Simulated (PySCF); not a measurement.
## Run report: PH6Cl2 (charge +1), geometry relaxation

- system: PH6Cl2, charge +1, SMILES [PH4+].Cl.Cl
- method: PBE0-D3(BJ)/def2-SVPD geometry optimisation, gas phase (PySCF 2.14.0)

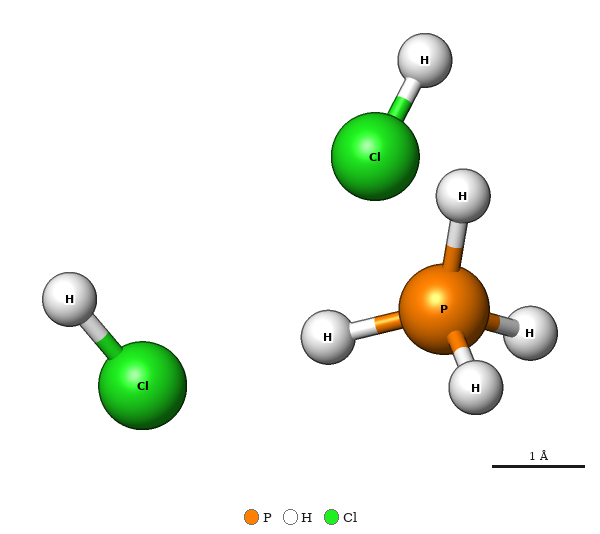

Figure 1. The starting structure (ball-and-stick view, seen at a tilt). Bond lengths as drawn: Cl–H 1.25 to 1.29 Å and H–P 1.35 to 1.40 Å.

## Summary

| quantity | value |
| --- | --- |
| outcome | converged |
| total energy | −1264.258521 hartree |
| point group | C1 |
| hardware | 1 CPU thread, shared host |
| wall time | 31 s |
| peak memory | 0.56 GiB |

## The input
```
{"job": {"xc": "PBE0", "basis": "def2-SVPD", "d3": "d3bj", "grid": 2, "kind": "geom", "shake": 0.01}, "charge": 1, "multiplicity": 1, "parts": [{"atoms": "0-4", "charge": 1, "multiplicity": 1}, {"atoms": "5-6", "charge": 0, "multiplicity": 1}, {"atoms": "7-8", "charge": 0, "multiplicity": 1}]}
P      0.137428     0.008740     0.095982
H     -0.599321     1.141720    -0.257113
H      0.607191     0.051191     1.359503
H     -0.772720    -0.988491     0.045271
H      1.028938    -0.287497    -0.880230
Cl     1.331482     0.439615     3.486749
H      2.552255     0.015249     3.502675
Cl     1.957054     2.099908     0.297287
H      2.517169     2.751250    -0.607561
```

The first line tells a small driver script what to run in PySCF; the rest is the geometry in Å.

Run as:
```bash
OMP_NUM_THREADS=1 python <driver script> task.json out
```

## Log
```
step   0  E = -1264.24423521  max force = 0.031306
step   1  E = -1264.25755707  max force = 0.004803
step   2  E = -1264.25847885  max force = 0.000785
step   3  E = -1264.25850961  max force = 0.000288
step   4  E = -1264.25852055  max force = 0.000166
optimisation converged
```

## Trajectory as extended XYZ (Å, eV, eV/Å), 5 frames, from step=0 to step=4
```
9
Properties=species:S:1:pos:R:3:forces:R:3 step=0 energy=-34401.83791
P     0.1374    0.0087    0.0960   -1.3037   0.6263  -1.1304
H    -0.5993    1.1417   -0.2571   -0.0282   0.2164   0.0121
H     0.6072    0.0512    1.3595    0.8159   0.1162   1.6098
H    -0.7727   -0.9885    0.0453   -1.0930  -1.3111   0.0296
H     1.0289   -0.2875   -0.8802    1.0116  -0.2639  -0.8185
Cl    1.3315    0.4396    3.4867    0.0213   0.0073   0.1360
H     2.5523    0.0152    3.5027    0.0146  -0.0015   0.0159
Cl    1.9570    2.0999    0.2973   -0.1356  -0.2108   1.4696
H     2.5172    2.7513   -0.6076    0.6970   0.8211  -1.3242
9
Properties=species:S:1:pos:R:3:forces:R:3 step=1 energy=-34402.20041
P     0.0404   -0.0704    0.0568   -0.1468   0.1580  -0.1356
H    -0.6405    1.1144   -0.2787    0.0021  -0.0285   0.0102
H     0.5877    0.0122    1.3576    0.0867  -0.0114   0.1444
H    -0.8896   -1.1148    0.0194   -0.1935  -0.2379  -0.0249
H     1.0179   -0.3307   -0.9125    0.0912  -0.0459  -0.0513
Cl    1.3313    0.4354    3.5084    0.0069  -0.0065   0.0191
H     2.5542    0.0153    3.5063    0.0016   0.0042   0.0123
Cl    2.0524    2.2063    0.3883    0.2281   0.2470  -0.0590
H     2.5343    2.7750   -0.6755   -0.0764  -0.0789   0.0847
9
Properties=species:S:1:pos:R:3:forces:R:3 step=2 energy=-34402.22550
P     0.0018   -0.1042    0.0430   -0.0240   0.0072   0.0403
H    -0.6711    1.0854   -0.2881   -0.0027   0.0072  -0.0022
H     0.5595   -0.0209    1.3477    0.0193   0.0062   0.0094
H    -0.9318   -1.1594    0.0015   -0.0238  -0.0278  -0.0268
H     0.9928   -0.3609   -0.9204    0.0156  -0.0078  -0.0009
Cl    1.3325    0.4330    3.5164   -0.0060  -0.0098  -0.0179
H     2.5565    0.0167    3.5112    0.0035   0.0021   0.0114
Cl    2.1264    2.2833    0.4277    0.0116   0.0102  -0.0043
H     2.5228    2.7672   -0.7044    0.0066   0.0127  -0.0091
9
Properties=species:S:1:pos:R:3:forces:R:3 step=3 energy=-34402.22633
P    -0.0039   -0.1085    0.0488   -0.0148  -0.0098   0.0023
H    -0.6738    1.0829   -0.2837    0.0003  -0.0012   0.0019
H     0.5553   -0.0255    1.3538    0.0053   0.0000   0.0037
H    -0.9381   -1.1649   -0.0025    0.0007   0.0038  -0.0072
H     0.9911   -0.3638   -0.9120    0.0008  -0.0007   0.0077
Cl    1.3308    0.4280    3.5080   -0.0038  -0.0058  -0.0018
H     2.5571    0.0183    3.5170    0.0022   0.0006   0.0058
Cl    2.1334    2.2896    0.4260    0.0027   0.0006  -0.0035
H     2.5250    2.7723   -0.7083    0.0067   0.0125  -0.0088
9
Properties=species:S:1:pos:R:3:forces:R:3 step=4 energy=-34402.22663
P    -0.0087   -0.1127    0.0529    0.0004  -0.0064  -0.0085
H    -0.6759    1.0803   -0.2796    0.0003  -0.0006   0.0024
H     0.5506   -0.0312    1.3585   -0.0040  -0.0026  -0.0008
H    -0.9435   -1.1683   -0.0057    0.0032   0.0063   0.0042
H     0.9896   -0.3666   -0.9049   -0.0019   0.0010   0.0036
Cl    1.3291    0.4226    3.5051   -0.0007  -0.0039   0.0064
H     2.5577    0.0197    3.5221   -0.0006   0.0003   0.0023
Cl    2.1383    2.2928    0.4207   -0.0004  -0.0023  -0.0049
H     2.5287    2.7805   -0.7120    0.0037   0.0084  -0.0046
```

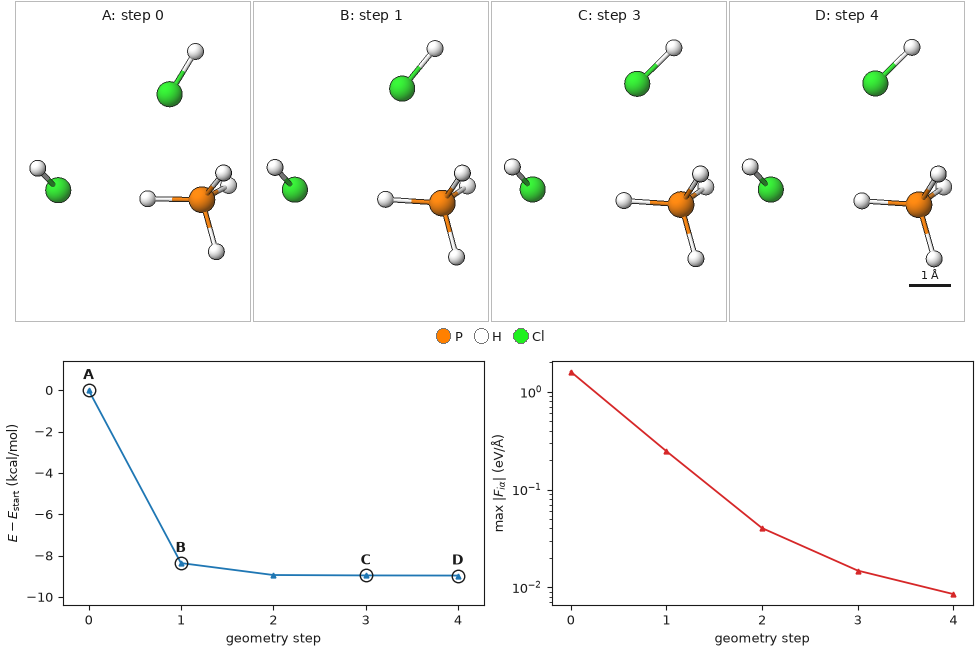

Figure 2. Frames of the relaxation (ball-and-stick view, seen on its broad side) above the curves, on which the letters mark them (steps are counted from 0).

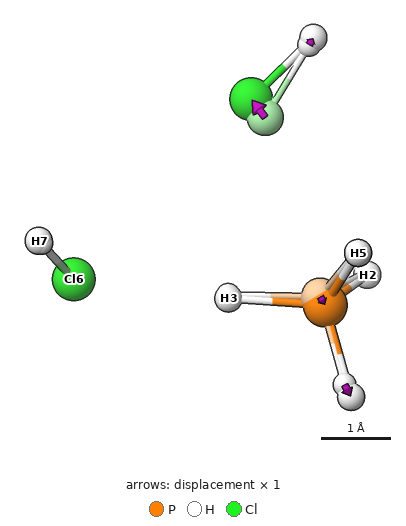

Figure 3. Start (faint) and end (solid) with the displacements as pink arrows, at true length (ball-and-stick view, seen on its broad side). The two geometries are laid on each other by the best rigid fit. The atom that moves furthest after the best rigid fit is Cl8 (0.34 Å). By element the largest moves are Cl 0.34 Å, H 0.20 Å, P 0.15 Å. Among the contacts that change: P1–H3 1.349 → 1.423 Å, P1–H4 1.351 → 1.411 Å, Cl8–H9 1.248 → 1.294 Å, P1–H2 1.397 → 1.407 Å. Among the angles that change: H3–P1–H5 116.9° → 110.9°, H2–P1–H4 103.5° → 108.1°, H4–P1–H5 104.8° → 107.9°. Over 4 geometry steps the energy falls by 8.96 kcal/mol. Largest force component: 1.6 eV/Å at the start, 0.0085 eV/Å at the end. (Atoms are counted from 1 in the order of the input.)

Hardware: one thread of Arm Neoverse V1. The machine was shared with other jobs.
